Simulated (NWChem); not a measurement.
Single-point calculation, with input and output: ZnN$_{3}$H$_{3}$O$_{2}$

- system: ZnN$_{3}$H$_{3}$O$_{2}$
- method: B97-D/6-31G*, RKS, dispersion own D2 (NWChem 7.3.0)

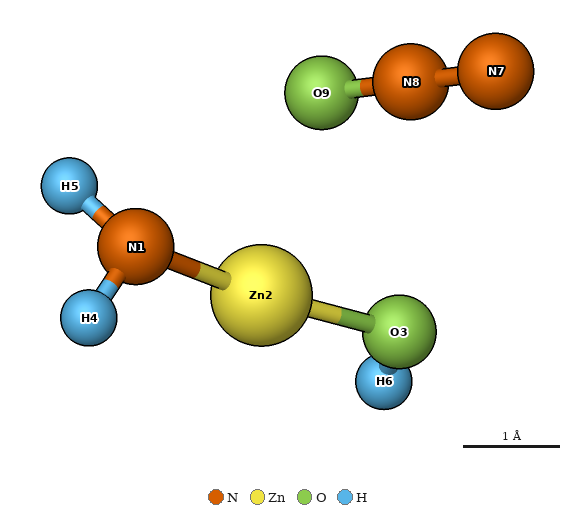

**Figure 1.** The structure as given in the input (ball-and-stick view, seen at a tilt; atoms are numbered from 1 in the order of the input). Sticks mark near contacts. Bond lengths as drawn: H–N 1.01 Å, H–O 0.96 Å, N–N 1.12 Å, N–O 1.17 Å, N–Zn 1.81 Å and O–Zn 1.77 Å.

**The input**
```
start struct
memory stack 880 mb heap 220 mb global 1100 mb
geometry units angstroms noautosym nocenter noautoz
 N     -1.026280     0.100300    -1.005980
 Zn     0.320220    -0.226600     0.158120
 O      1.674720    -0.755000     1.169820
 H     -0.917080     0.915100    -1.593980
 H     -1.957180     0.126500    -0.612880
 H      1.905620    -0.160300     1.884920
 N      0.625180    -3.641730     0.018850
 N      0.039770    -2.896090     0.611900
 O     -0.575010    -2.112880     1.234650
end
basis "ao basis" spherical bse
 * library 6-31G*
end
dft
 xc becke97-d
 grid fine
 convergence energy 1e-08
 maxiter 100
 mulliken
 print low
end
task dft energy
```

Run on 1 thread of AMD EPYC (Zen 4), 16 GiB of memory available, shared host.

Command:
```bash
nwchem struct.nw > struct.out
```

**Log**
```
Northwest Computational Chemistry Package (NWChem) 7.3.0
             --------------------------------------------------------

           Job information
           ---------------

    nwchem branch   = 7.3.0
    use scalapack   = T
    input           = struct.nw
    prefix          = struct.
    data base       = ./struct.db
    status          = startup
    nproc           =        1

           Memory information
           ------------------

    heap     =     28835836 doubles =      220.0 Mbytes
    stack    =    115343361 doubles =      880.0 Mbytes
    global   =    144179200 doubles =     1100.0 Mbytes (distinct from heap & stack)
    total    =    288358397 doubles =     2200.0 Mbytes
    verify   = yes
    hardfail = no

           Directory information
           ---------------------

  0 permanent = .
  0 scratch   = .

                                NWChem Input Module
                                -------------------

 Scaling coordinates for geometry "geometry" by  1.889725989
 (inverse scale =  0.529177249)

                             Geometry "geometry" -> ""
                             -------------------------

 Output coordinates in angstroms (scale by  1.889725989 to convert to a.u.)

  No.       Tag          Charge          X              Y              Z
 ---- ---------------- ---------- -------------- -------------- --------------
    1 N                    7.0000    -1.02628000     0.10030000    -1.00598000
    2 Zn                  30.0000     0.32022000    -0.22660000     0.15812000
    3 O                    8.0000     1.67472000    -0.75500000     1.16982000
    4 H                    1.0000    -0.91708000     0.91510000    -1.59398000
    5 H                    1.0000    -1.95718000     0.12650000    -0.61288000
    6 H                    1.0000     1.90562000    -0.16030000     1.88492000
    7 N                    7.0000     0.62518000    -3.64173000     0.01885000
    8 N                    7.0000     0.03977000    -2.89609000     0.61190000
    9 O                    8.0000    -0.57501000    -2.11288000     1.23465000

      Atomic Mass
      -----------

      N                 14.003070
      Zn                63.929100
      O                 15.994910
      H                  1.007825

 Effective nuclear repulsion energy (a.u.)     429.4280616606

            Nuclear Dipole moment (a.u.)
            ----------------------------
        X                 Y               Z
 ---------------- ---------------- ----------------
    28.1688791953  -139.6930426237    39.7424682179

            XYZ format geometry
            -------------------
     9
 geometry
 N                    -1.02628000     0.10030000    -1.00598000
 Zn                    0.32022000    -0.22660000     0.15812000
 O                     1.67472000    -0.75500000     1.16982000
 H                    -0.91708000     0.91510000    -1.59398000
 H                    -1.95718000     0.12650000    -0.61288000
 H                     1.90562000    -0.16030000     1.88492000
 N                     0.62518000    -3.64173000     0.01885000
 N                     0.03977000    -2.89609000     0.61190000
 O                    -0.57501000    -2.11288000     1.23465000

 ==============================================================================
                                internuclear distances
 ------------------------------------------------------------------------------
       center one      |      center two      | atomic units |  angstroms
 ------------------------------------------------------------------------------
    2 Zn               |   1 N                |     3.41986  |     1.80971
    3 O                |   2 Zn               |     3.34722  |     1.77127
    4 H                |   1 N                |     1.91000  |     1.01073
    5 H                |   1 N                |     1.91020  |     1.01084
    6 H                |   3 O                |     1.81094  |     0.95831
    8 N                |   7 N                |     2.11311  |     1.11821
    9 O                |   8 N                |     2.21927  |     1.17439
 ------------------------------------------------------------------------------
                         number of included internuclear distances:          7
 ==============================================================================

 ==============================================================================
                                 internuclear angles
 ------------------------------------------------------------------------------
        center 1       |       center 2       |       center 3       |  degrees
 ------------------------------------------------------------------------------
    2 Zn               |   1 N                |   4 H                |   116.07
    2 Zn               |   1 N                |   5 H                |   116.09
    4 H                |   1 N                |   5 H                |   107.75
    1 N                |   2 Zn               |   3 O                |   172.00
    2 Zn               |   3 O                |   6 H                |   115.17
    7 N                |   8 N                |   9 O                |   179.99
 ------------------------------------------------------------------------------
                            number of included internuclear angles:          6
 ==============================================================================

 Summary of "ao basis" -> "" (spherical)
 ------------------------------------------------------------------------------
       Tag                 Description            Shells   Functions and Types
 ---------------- ------------------------------  ------  ---------------------
 *                           6-31G*                   on all atoms

                                 NWChem DFT Module
                                 -----------------

                      Basis "ao basis" -> "ao basis" (spherical)
                      -----
  [basis functions not shown]

 Summary of "ao basis" -> "ao basis" (spherical)
 ------------------------------------------------------------------------------
       Tag                 Description            Shells   Functions and Types
 ---------------- ------------------------------  ------  ---------------------
 N                           6-31G*                  6       14   3s2p1d
 Zn                          6-31G*                 12       34   5s4p2d1f
 O                           6-31G*                  6       14   3s2p1d
 H                           6-31G*                  2        2   2s

  Caching 1-el integrals
   Time after variat. SCF:      1.0

     ---------------------------------------------
      Total Density - Mulliken Population Analysis
     ---------------------------------------------

    Atom       Charge   Shell Charges
 -----------   ------   -------------------------------------------------------
    1 N    7     8.42   2.00  0.83  2.68  0.89  2.01  0.02
    2 Zn  30    28.78   2.00  2.00  6.00  2.00  6.00  0.44  0.19  0.15  0.07  6.80  3.12  0.01
    3 O    8     9.27   2.00  0.94  3.21  0.94  2.16  0.01
    4 H    1     0.57   0.42  0.15
    5 H    1     0.57   0.42  0.15
    6 H    1     0.45   0.37  0.09
    7 N    7     7.33   2.00  0.89  2.23  0.91  1.26  0.05
    8 N    7     5.95   2.00  0.77  1.96  0.43  0.68  0.11
    9 O    8     8.64   2.00  0.93  2.89  1.03  1.76  0.03
   Time prior to 1st pass:      1.0

           Memory utilization after 1st SCF pass:
           Heap Space remaining (MW):        0.00                 500
          Stack Space remaining (MW):      115.34           115342548

   convergence    iter        energy       DeltaE   RMS-Dens  Diis-err    time
 ---------------- ----- ----------------- --------- --------- ---------  ------
 d= 0,ls=0.0,diis     1  -2095.9433039288 -2.53D+03  3.88D-02  2.18D+00     3.6
 d= 0,ls=0.0,diis     2  -2089.3915707265  6.55D+00  3.60D-02  2.91D+01     6.1
 d= 0,ls=0.0,diis     3  -2095.9427520834 -6.55D+00  1.01D-02  2.10D+00     8.5
 d= 0,ls=0.0,diis     4  -2096.0845982715 -1.42D-01  6.76D-03  9.82D-01    11.0
 d= 0,ls=0.0,diis     5  -2096.1425389298 -5.79D-02  3.56D-03  4.58D-01    13.4
  Resetting Diis
 d= 0,ls=0.0,diis     6  -2096.1866373482 -4.41D-02  1.15D-03  3.38D-02    15.8
 d= 0,ls=0.0,diis     7  -2096.1894522934 -2.81D-03  1.31D-03  6.62D-03    18.4
 d= 0,ls=0.0,diis     8  -2096.1860830877  3.37D-03  9.66D-04  3.87D-02    21.0
 d= 0,ls=0.0,diis     9  -2096.1900533131 -3.97D-03  1.82D-04  8.21D-04    23.6
 d= 0,ls=0.0,diis    10  -2096.1900997525 -4.64D-05  8.65D-05  3.28D-04    26.2
 d= 0,ls=0.0,diis    11  -2096.1901353007 -3.55D-05  1.22D-05  7.46D-06    28.8
 d= 0,ls=0.0,diis    12  -2096.1901358469 -5.46D-07  2.49D-06  1.72D-07    31.4
 d= 0,ls=0.0,diis    13  -2096.1901358588 -1.19D-08  1.05D-06  6.36D-08    34.0
 d= 0,ls=0.0,diis    14  -2096.1901358643 -5.51D-09  2.00D-07  8.66D-10    36.6

         Total DFT energy =    -2096.190135864339
      One electron energy =    -3771.140065291907
           Coulomb energy =     1356.484422369290
    Exchange-Corr. energy =     -110.955420648399
 Nuclear repulsion energy =      429.428061660644

    Dispersion correction =       -0.007133953966

 Numeric. integr. density =       70.000000086440

     Total iterative time =     35.7s

     ---------------------------------------------
      Total Density - Mulliken Population Analysis
     ---------------------------------------------

    Atom       Charge   Shell Charges
 -----------   ------   -------------------------------------------------------
    1 N    7     7.93   2.00  0.78  2.47  0.90  1.76  0.02
    2 Zn  30    29.36   2.00  2.00  6.00  2.00  6.00  0.73  0.52  0.11  0.19  6.82  2.99  0.01
    3 O    8     8.81   2.00  0.90  2.90  0.99  2.00  0.02
    4 H    1     0.68   0.51  0.16
    5 H    1     0.68   0.51  0.16
    6 H    1     0.60   0.49  0.11
    7 N    7     7.10   2.00  0.88  2.26  0.94  0.97  0.06
    8 N    7     6.42   2.00  0.83  2.50  0.37  0.59  0.13
    9 O    8     8.43   2.00  0.94  2.85  1.08  1.51  0.05

     -------------------------------------------
      Total Density - Lowdin Population Analysis
     -------------------------------------------

    Atom       Charge   Shell Charges
 -----------   ------   -------------------------------------------------------
    1 N    7     7.67   1.99  0.73  2.32  0.61  1.99  0.04
    2 Zn  30    29.64   2.00  2.00  5.99  1.97  5.96  0.57  0.69  0.24  0.35  6.66  3.18  0.03
    3 O    8     8.61   1.99  0.88  2.77  0.75  2.19  0.03
    4 H    1     0.76   0.48  0.28
    5 H    1     0.76   0.48  0.28
    6 H    1     0.68   0.45  0.23
    7 N    7     7.02   1.99  0.77  2.12  0.68  1.34  0.12
    8 N    7     6.77   1.99  0.62  2.22  0.38  1.25  0.32
    9 O    8     8.09   1.99  0.87  2.71  0.68  1.74  0.10

 Task  times  cpu:       36.6s     wall:       36.6s
 Total times  cpu:       36.6s     wall:       36.6s
```

**Results in brief**

```json
{"quantity": "outcome", "value": "converged"}
{"quantity": "total energy", "value": "−2096.190136 hartree"}
{"quantity": "dispersion energy", "value": "−0.007134 hartree"}
{"quantity": "wall time", "value": "37 s"}
{"quantity": "peak memory", "value": "0.12 GiB"}
```
